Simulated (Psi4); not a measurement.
## Property calculation, with input and output: CH4Si

System: CH4Si, SMILES C[SiH].
Method: wB97M-V/2ZaPa-NR, RKS (Psi4 1.11).

The geometry comes from this level: PBE0-D4/def2-TZVP.

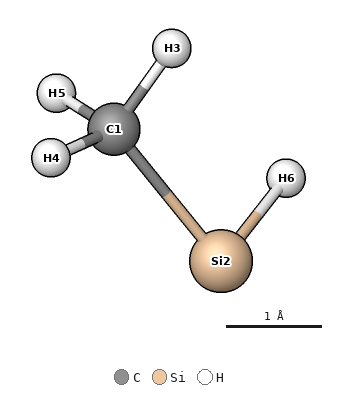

*The structure as given in the input (ball-and-stick view, seen at a tilt; atoms are numbered from 1 in the order of the input).*

Bond lengths as drawn: C–H 1.09 to 1.10 Å, C–Si 1.89 Å and H–Si 1.53 Å.

## Key numbers

```tsv
quantity	value
outcome	converged
total energy	−329.886852 hartree
basis functions	69
HOMO	−8.41 eV
LUMO	−0.68 eV
dipole moment	1.05 D
hardware	1 thread of Intel Xeon (Sapphire Rapids), 12 GiB of memory available, shared host
wall time	50 s
peak memory	1.1 GiB
```

## Input (input.in)
```
memory 1.6 GB

molecule {
  C     -0.17668939    -0.69163976    -0.69976558
  Si     1.73344577     0.39646454     2.12083963
  H     -2.18622415    -0.77497668    -0.19313001
  H      0.40629112    -2.52391821    -1.44186103
  H     -0.04535343     0.72187538    -2.21249135
  H      0.26871905     2.87238371     2.42640834
  units au
  symmetry c1
}

set globals {
  basis                2ZaPa-NR
  puream               true
  scf_type             pk
  dft_radial_points    99
  dft_spherical_points 590
}

result, w = energy("wb97m-v", return_wfn=True)
oeprop(w, "DIPOLE", "QUADRUPOLE", "MULLIKEN_CHARGES", "LOWDIN_CHARGES", title="WB97M-V")
```

Launch command:
```bash
psi4 input.in input.out -n 1
```

## What the program printed
```
Psi4 1.11 release

   => Loading Basis Set <=

    Name: 2ZAPA-NR
    Role: ORBITAL
    Keyword: BASIS

         ---------------------------------------------------------
                                   SCF
                              RKS Reference
                        1 Threads,   1525 MiB Core
         ---------------------------------------------------------

  ==> Geometry <==

    Molecular point group: c1
    Full point group: C1

    Geometry (in Bohr), charge = 0, multiplicity = 1:

       Center              X                  Y                   Z               Mass
    ------------   -----------------  -----------------  -----------------  -----------------
         C           -1.194850494774    -0.761850669592    -1.824673291881    12.000000000000
         SI           0.715284665226     0.326253630408     0.995931918119    27.976926534650
         H           -3.204385254774    -0.845187589592    -1.318037721881     1.007825032230
         H           -0.611869984774    -2.594129119592    -2.566768741881     1.007825032230
         H           -1.063514534774     0.651664470408    -3.337399061881     1.007825032230
         H           -0.749442054774     2.802172800408     1.301500628119     1.007825032230

  Running in c1 symmetry.

  Rotational constants: A =      3.11498  B =      0.41558  C =      0.39296 [cm^-1]
  Rotational constants: A =  93384.65130  B =  12458.69114  C =  11780.53203 [MHz]
  Nuclear repulsion =   48.603693730984361

  Charge       = 0
  Multiplicity = 1
  Electrons    = 24
  Nalpha       = 12
  Nbeta        = 12

  ==> Algorithm <==

  SCF Algorithm Type is PK.
  DIIS enabled.
  MOM disabled.
  Fractional occupation disabled.
  Guess Type is SAD.
  Energy threshold   = 1.00e-06
  Density threshold  = 1.00e-06
  Integral threshold = 1.00e-12

  ==> Primary Basis <==

  Basis Set: 2ZAPA-NR
    Blend: 2ZAPA-NR
    Number of shells: 35
    Number of basis functions: 69
    Number of Cartesian functions: 72
    Spherical Harmonics?: true
    Max angular momentum: 2

  ==> DFT Potential <==

   => LibXC <=

    Version 7.1.2

   => Composite Functional: WB97M-V <=

    wB97M-V Hyb-GGA Exchange-Correlation Functional

    Deriv               =              1
    GGA                 =           TRUE
    Meta                =           TRUE

    Exchange Hybrid     =           TRUE
    MP2 Hybrid          =          FALSE

   => Exchange-Correlation Functionals <=

    1.0000   wB97M-V exchange-correlation functional

   => Exact (HF) Exchange <=

    0.8500            HF,LR [omega = 0.3000]
    0.1500               HF

   => LibXC Density Thresholds  <==

    XC_HYB_MGGA_XC_WB97M_V:  1.00E-13

   => VV10 Non-Local Parameters <=

    VV10 B              =     6.0000E+00
    VV10 C              =     1.0000E-02

   => Molecular Quadrature <=

    Radial Scheme          =       TREUTLER
    Pruning Scheme         =           NONE
    Nuclear Scheme         =       TREUTLER

    Blocking Scheme        =         OCTREE
    BS radius alpha        =              1
    Pruning alpha          =              1
    Radial Points          =             99
    Spherical Points       =            590
    Total Points           =         337722
    Total Blocks           =           2470
    Max Points             =            256
    Max Functions          =             69
    Weights Tolerance      =       1.00E-15

  ==> Integral Setup <==

  Using in-core PK algorithm.
   Calculation information:
      Number of atoms:                   6
      Number of AO shells:              35
      Number of primitives:             86
      Number of atomic orbitals:        72
      Number of basis functions:        69

      Integral cutoff                 1.00e-12
      Number of threads:                 1

  Performing in-core PK
  Using 8751960 doubles for integral storage.
  We computed 198710 shell quartets total.
  Whereas there are 198765 unique shell quartets.

  Computing range-separated integrals for PK
  We computed 198710 wK shell quartets total.
  Whereas there are 198765 wK unique shell quartets.

  ==> DiskJK: Disk-Based J/K Matrices <==

    J tasked:                  Yes
    K tasked:                  Yes
    wK tasked:                 Yes
    Omega:               3.000E-01
    Memory [MiB]:              172
    Schwarz Cutoff:          1E-12

  Cached 50.0% of DFT collocation blocks in 0.797 [GiB].

  Minimum eigenvalue in the overlap matrix is 1.7072328924E-03.
  Reciprocal condition number of the overlap matrix is 1.7339249625E-04.
    Using symmetric orthogonalization.

  ==> Pre-Iterations <==

  SCF Guess: Superposition of Atomic Densities via on-the-fly atomic UHF (no occupation information).

   -------------------------
    Irrep   Nso     Nmo
   -------------------------
     A         69      69
   -------------------------
    Total      69      69
   -------------------------

  ==> Iterations <==

                        Total Energy        Delta E     RMS |[F,P]|

   @RKS iter SAD:  -329.22732882021188   -3.29227e+02   0.00000e+00
   @RKS iter   1:  -329.72143609326764   -4.94107e-01   8.06937e-03 ADIIS/DIIS
   @RKS iter   2:  -329.78381124563134   -6.23752e-02   6.21972e-03 ADIIS/DIIS
   @RKS iter   3:  -329.88613628768803   -1.02325e-01   3.81142e-04 ADIIS/DIIS
   @RKS iter   4:  -329.88680091328018   -6.64626e-04   7.85731e-05 DIIS
   @RKS iter   5:  -329.88684779448715   -4.68812e-05   2.03868e-05 DIIS
   @RKS iter   6:  -329.88685120376374   -3.40928e-06   5.35085e-06 DIIS
   @RKS iter   7:  -329.88685151860614   -3.14842e-07   1.17582e-06 DIIS
   @RKS iter   8:  -329.88685153521817   -1.66120e-08   1.99406e-07 DIIS
  Energy and wave function converged.

  ==> Post-Iterations <==

   Electrons on quadrature grid:
      Ntotal   =   23.9999984496 ; deviation = -1.550e-06

    Orbital Energies [Eh]
    ---------------------

    Doubly Occupied:

       1A    -66.423305     2A    -10.338430     3A     -5.449572
       4A     -3.767956     5A     -3.760287     6A     -3.757645
       7A     -0.819887     8A     -0.581950     9A     -0.510192
      10A     -0.504715    11A     -0.404279    12A     -0.308890

    Virtual:

      13A     -0.025121    14A      0.018202    15A      0.037544
      16A      0.041164    17A      0.044986    18A      0.063095
      19A      0.076622    20A      0.077815    21A      0.104360
      22A      0.138748    23A      0.143023    24A      0.155268
      25A      0.162722    26A      0.190671    27A      0.216228
      28A      0.245776    29A      0.252353    30A      0.379519
      31A      0.441701    32A      0.457646    33A      0.468538
      34A      0.497910    35A      0.501698    36A      0.525768
      37A      0.549650    38A      0.643952    39A      0.755292
      40A      0.764550    41A      0.778555    42A      0.835417
      43A      0.844650    44A      0.852661    45A      0.982830
      46A      1.025775    47A      1.211838    48A      1.237511
      49A      1.256957    50A      1.635238    51A      1.655898
      52A      1.682935    53A      1.840202    54A      1.850449
      55A      1.852444    56A      1.922801    57A      1.948148
      58A      2.152291    59A      2.204169    60A      2.349020
      61A      2.366419    62A      2.475157    63A      2.513471
      64A      2.530307    65A      2.583946    66A      2.619518
      67A      2.735756    68A      2.757224    69A      2.767449

    Final Occupation by Irrep:
              A
    DOCC [    12 ]
    NA   [    12 ]
    NB   [    12 ]

  @RKS Final Energy:  -329.88685153521817

   => Energetics <=

    Nuclear Repulsion Energy =             48.6036937309843609
    One-Electron Energy =                -550.8865217949826274
    Two-Electron Energy =                 192.8851801937634605
    DFT Exchange-Correlation Energy =     -20.5881797779009190
    Empirical Dispersion Energy =           0.0000000000000000
    VV10 Nonlocal Energy =                  0.0989761129175541
    Total Energy =                       -329.8868515352181703

Computation Completed

Properties will be evaluated at   0.000000,   0.000000,   0.000000 [a0]

Properties computed using the SCF density matrix

 Multipole Moments:

 ------------------------------------------------------------------------------------
     Multipole            Electronic (a.u.)      Nuclear  (a.u.)        Total (a.u.)
 ------------------------------------------------------------------------------------

 L = 1.  Multiply by 2.5417464519 to convert [e a0] to [Debye]
 Dipole X            :          2.5229713           -2.7843295           -0.2613582
 Dipole Y            :         -0.0628704            0.0109674           -0.0519030
 Dipole Z            :          2.6119733           -2.9256978           -0.3137245
 Magnitude           :                                                    0.4116128

 ------------------------------------------------------------------------------------

	total time  =         49 seconds =       0.82 minutes

Properties will be evaluated at   0.000000,   0.000000,   0.000000 [a0]

Properties computed using the WB97M-V density matrix

 Multipole Moments:

 ------------------------------------------------------------------------------------
     Multipole            Electronic (a.u.)      Nuclear  (a.u.)        Total (a.u.)
 ------------------------------------------------------------------------------------

 L = 1.  Multiply by 2.5417464519 to convert [e a0] to [Debye]
 Dipole X            :          2.5229713           -2.7843295           -0.2613582
 Dipole Y            :         -0.0628704            0.0109674           -0.0519030
 Dipole Z            :          2.6119733           -2.9256978           -0.3137245
 Magnitude           :                                                    0.4116128

 L = 2.  Multiply by 1.3450342976 to convert [e a0^2] to [Debye ang]
 Quadrupole XX       :        -44.8718988           28.0640527          -16.8078461
 Quadrupole XY       :         -8.9931954           10.2313406            1.2381452
 Quadrupole XZ       :        -33.1120393           31.4225208           -1.6895185
 Quadrupole YY       :        -37.5470714           20.6933656          -16.8537058
 Quadrupole YZ       :        -22.7196149           22.1344250           -0.5851899
 Quadrupole ZZ       :        -71.5509822           55.0205827          -16.5303995
 Traceless XX        :          6.4514187           -6.5286143           -0.0771957
 Traceless YY        :         13.7762460          -13.8993014           -0.1230553
 Traceless ZZ        :        -20.2276647           20.4279157            0.2002510

 ------------------------------------------------------------------------------------
  Mulliken Charges: (a.u.)
   Center  Symbol    Alpha    Beta     Spin     Total
       1     C     3.23082  3.23082  0.00000 -0.46163
       2    SI     6.89960  6.89960  0.00000  0.20081
       3     H     0.43563  0.43563  0.00000  0.12873
       4     H     0.42200  0.42200  0.00000  0.15600
       5     H     0.43578  0.43578  0.00000  0.12844
       6     H     0.57617  0.57617  0.00000 -0.15235

   Total alpha = 12.00000, Total beta = 12.00000, Total charge = -0.00000

  Lowdin Charges: (a.u.)
   Center  Symbol    Alpha    Beta     Spin     Total
       1     C     3.40397  3.40397  0.00000 -0.80793
       2    SI     6.76166  6.76166  0.00000  0.47668
       3     H     0.42410  0.42410  0.00000  0.15181
       4     H     0.43241  0.43241  0.00000  0.13518
       5     H     0.42400  0.42400  0.00000  0.15199
       6     H     0.55386  0.55386  0.00000 -0.10773

  Total alpha = 12.00000, Total beta = 12.00000, Total charge =  0.00000

    Psi4 run time: 0:00:49.09
```

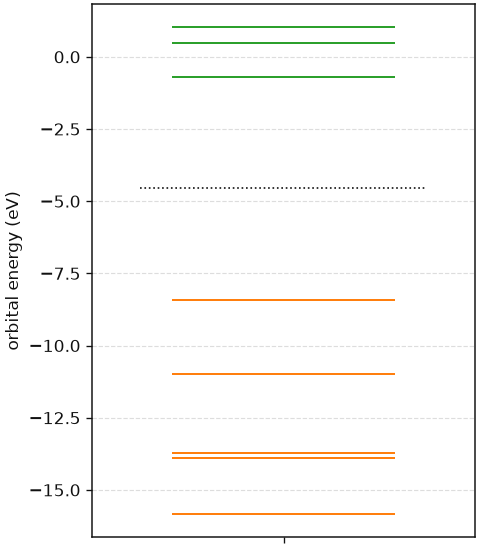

*Orbital energies near the frontier; the dotted line parts filled from empty levels, and levels within 0.02 eV of each other stand side by side.*

Highest filled −8.41 eV, lowest empty −0.68 eV, 7.73 eV apart.

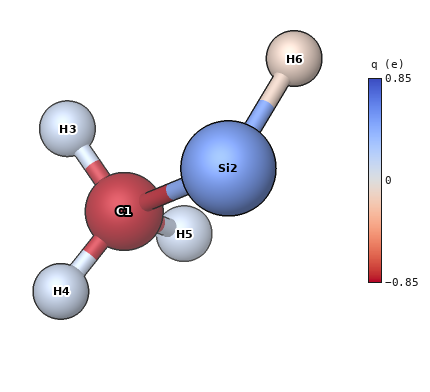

*Löwdin charges, as the colour of each atom (ball-and-stick view, seen at a tilt; atoms are numbered from 1 in the order of the input).*

By element: C −0.81, Si +0.48 and H −0.11 to +0.15 e.
